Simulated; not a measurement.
## Run report: SnBr4, frequency calculation

System: SnBr4, SMILES [Br][Sn]([Br])([Br])[Br].
Method: HF/STO-3G, RHF.

The geometry was optimised with HF/STO-3G. Figures and captions count atoms from 1; the log counts them from 0 in places.

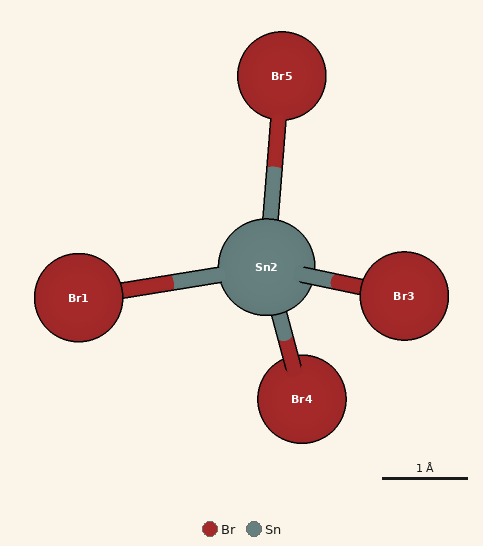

Fig. 1: The structure as given in the input (ball-and-stick view, seen at an oblique angle; atoms are numbered from 1 in the order of the input). Sticks mark near contacts. Bond lengths as drawn: Br–Sn 2.43 Å.

### Input file
```yaml
crystal:
  periodic: [false, false, false]
  atoms:
    - symbol: Br
      position_ang: [-1.103562, 0.012314, 2.159709]
    - symbol: Sn
      position_ang: [-0.000005, 0.000001, 0.000004]
    - symbol: Br
      position_ang: [2.051648, -1.284986, 0.147786]
    - symbol: Br
      position_ang: [-1.465641, -1.004074, -1.651074]
    - symbol: Br
      position_ang: [0.517551, 2.276745, -0.656415]
basis:
  gaussian: {orbitals: STO-3G}
hamiltonian: {xc: hf}
phonons: {temperatures: {t_min: 298.15, t_max: 298.15, t_step: 1}}
```

Launched with:
```bash
dft run input.yaml --threads 1 --pin off --max-ram 3480MiB --events-out events.jsonl --progress --plain --runs-dir runs
```

### The program's output
```
Functional definition: HF
  name "HF"
  exchange = exact_x
  correlation = 0
1117 factors; integrals over basis functions are off by at most 9.2e-6 eV
mean field evaluation 1: about -439250.0714 eV, gradient 2.1e1 eV
mean field evaluation 2: about -439250.0990 eV, gradient 2.1e1 eV
mean field evaluation 4: about -439252.9942 eV, gradient 7.0e-1 eV
mean field evaluation 8: about -439252.9995 eV, gradient 6.4e-6 eV
mean field -439252.99953285 eV, -16142.2499964556 hartree, gradient 2.1e-5 eV, S^2 0.000000; 0 other end points of the search recorded, 0 dependent functions left out
the calculation of the forces begins
reference -439252.99953285 eV, -16142.2499964556 hartree; 95, 95 occupied and 4, 4 virtual orbitals, 1117 factors
these checks for a lower state are left out or cut short: stability, starts, cluster_reference, orbital_swaps, neighbouring_geometries, increment
1117 factors; integrals over basis functions are off by at most 9.2e-6 eV
mean field evaluation 16: about -439252.9995 eV, gradient 3.2e-7 eV
mean field -439252.99952008 eV, -16142.2499959864 hartree, gradient 3.2e-7 eV, S^2 0.000000; 0 other end points of the search recorded, 0 dependent functions left out
the calculation of the forces begins
reference -439252.99952008 eV, -16142.2499959864 hartree; 95, 95 occupied and 4, 4 virtual orbitals, 1117 factors
these checks for a lower state are left out or cut short: stability, starts, cluster_reference, orbital_swaps, neighbouring_geometries, increment
1117 factors; integrals over basis functions are off by at most 9.2e-6 eV
mean field -439252.99952046 eV, -16142.2499960002 hartree, gradient 3.2e-7 eV, S^2 0.000000; 0 other end points of the search recorded, 0 dependent functions left out
the calculation of the forces begins
reference -439252.99952046 eV, -16142.2499960002 hartree; 95, 95 occupied and 4, 4 virtual orbitals, 1117 factors
these checks for a lower state are left out or cut short: stability, starts, cluster_reference, orbital_swaps, neighbouring_geometries, increment
1117 factors; integrals over basis functions are off by at most 9.2e-6 eV
mean field evaluation 32: about -439252.9995 eV, gradient 3.2e-7 eV
mean field -439252.99950679 eV, -16142.2499954977 hartree, gradient 3.2e-7 eV, S^2 0.000000; 0 other end points of the search recorded, 0 dependent functions left out
the calculation of the forces begins
reference -439252.99950679 eV, -16142.2499954977 hartree; 95, 95 occupied and 4, 4 virtual orbitals, 1117 factors
these checks for a lower state are left out or cut short: stability, starts, cluster_reference, orbital_swaps, neighbouring_geometries, increment
1117 factors; integrals over basis functions are off by at most 9.2e-6 eV
mean field -439252.99950742 eV, -16142.2499955209 hartree, gradient 3.2e-7 eV, S^2 0.000000; 0 other end points of the search recorded, 0 dependent functions left out
the calculation of the forces begins
reference -439252.99950742 eV, -16142.2499955209 hartree; 95, 95 occupied and 4, 4 virtual orbitals, 1117 factors
these checks for a lower state are left out or cut short: stability, starts, cluster_reference, orbital_swaps, neighbouring_geometries, increment
1117 factors; integrals over basis functions are off by at most 9.2e-6 eV
mean field -439252.99945273 eV, -16142.2499935113 hartree, gradient 3.2e-7 eV, S^2 0.000000; 0 other end points of the search recorded, 0 dependent functions left out
the calculation of the forces begins
reference -439252.99945273 eV, -16142.2499935113 hartree; 95, 95 occupied and 4, 4 virtual orbitals, 1117 factors
these checks for a lower state are left out or cut short: stability, starts, cluster_reference, orbital_swaps, neighbouring_geometries, increment
1117 factors; integrals over basis functions are off by at most 9.2e-6 eV
mean field -439252.99945272 eV, -16142.2499935109 hartree, gradient 3.2e-7 eV, S^2 0.000000; 0 other end points of the search recorded, 0 dependent functions left out
the calculation of the forces begins
reference -439252.99945272 eV, -16142.2499935109 hartree; 95, 95 occupied and 4, 4 virtual orbitals, 1117 factors
these checks for a lower state are left out or cut short: stability, starts, cluster_reference, orbital_swaps, neighbouring_geometries, increment
1117 factors; integrals over basis functions are off by at most 9.2e-6 eV
mean field -439252.99951421 eV, -16142.2499957706 hartree, gradient 3.2e-7 eV, S^2 0.000000; 0 other end points of the search recorded, 0 dependent functions left out
the calculation of the forces begins
reference -439252.99951421 eV, -16142.2499957706 hartree; 95, 95 occupied and 4, 4 virtual orbitals, 1117 factors
these checks for a lower state are left out or cut short: stability, starts, cluster_reference, orbital_swaps, neighbouring_geometries, increment
1117 factors; integrals over basis functions are off by at most 9.2e-6 eV
mean field evaluation 64: about -439252.9513 eV, gradient 1.1e-4 eV
mean field -439252.99951479 eV, -16142.2499957917 hartree, gradient 3.2e-7 eV, S^2 0.000000; 0 other end points of the search recorded, 0 dependent functions left out
the calculation of the forces begins
reference -439252.99951479 eV, -16142.2499957917 hartree; 95, 95 occupied and 4, 4 virtual orbitals, 1117 factors
these checks for a lower state are left out or cut short: stability, starts, cluster_reference, orbital_swaps, neighbouring_geometries, increment
1117 factors; integrals over basis functions are off by at most 9.2e-6 eV
mean field -439252.99951032 eV, -16142.2499956275 hartree, gradient 3.2e-7 eV, S^2 0.000000; 0 other end points of the search recorded, 0 dependent functions left out
the calculation of the forces begins
reference -439252.99951032 eV, -16142.2499956275 hartree; 95, 95 occupied and 4, 4 virtual orbitals, 1117 factors
these checks for a lower state are left out or cut short: stability, starts, cluster_reference, orbital_swaps, neighbouring_geometries, increment
1117 factors; integrals over basis functions are off by at most 9.2e-6 eV
mean field -439252.99950966 eV, -16142.2499956032 hartree, gradient 3.2e-7 eV, S^2 0.000000; 0 other end points of the search recorded, 0 dependent functions left out
the calculation of the forces begins
reference -439252.99950966 eV, -16142.2499956032 hartree; 95, 95 occupied and 4, 4 virtual orbitals, 1117 factors
Total energy: -439252.99953285 eV, -16142.2499964556 hartree
Atom 0 at    -1.103562     0.012314     2.159709 Å, force    -0.000089    -0.000002     0.000160 eV/Å
Atom 1 at    -0.000005     0.000001     0.000004 Å, force     0.000006     0.000002    -0.000001 eV/Å
Atom 2 at     2.051648    -1.284986     0.147786 Å, force     0.000164    -0.000112     0.000014 eV/Å
Atom 3 at    -1.465641    -1.004074    -1.651074 Å, force    -0.000116    -0.000077    -0.000120 eV/Å
Atom 4 at     0.517551     2.276745    -0.656415 Å, force     0.000035     0.000189    -0.000054 eV/Å
Dipole moment:    -0.000006    -0.000002     0.000001 e Å
Vibrations: 74.57 74.57 101.62 101.62 101.62 259.30 339.62 339.62 339.62 cm⁻¹, zero-point energy 0.107380 eV
```

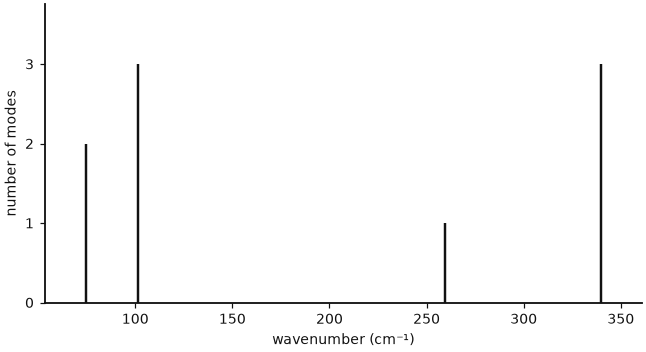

Fig. 2: Harmonic vibrational wavenumbers from the force constants; neighbouring modes closer than 3 cm⁻¹ are counted in one stick. 9 modes from 75 to 340 cm⁻¹, none imaginary.

### Summary

| quantity | value |
| --- | --- |
| outcome | converged |
| total energy | −16142.249996 hartree |
| basis functions | 99 |
| largest force | 0.000 eV/Å |
| zero-point energy | 0.003946 hartree |
| dipole moment | 0.00 D |
| wavenumbers, lowest and highest | 75 and 340 cm⁻¹ |
| hardware | 1 thread of AMD EPYC (Zen 3), 189 GiB of memory available, shared host |
| wall time | 2.4 min |
| peak memory | 0.42 GiB |
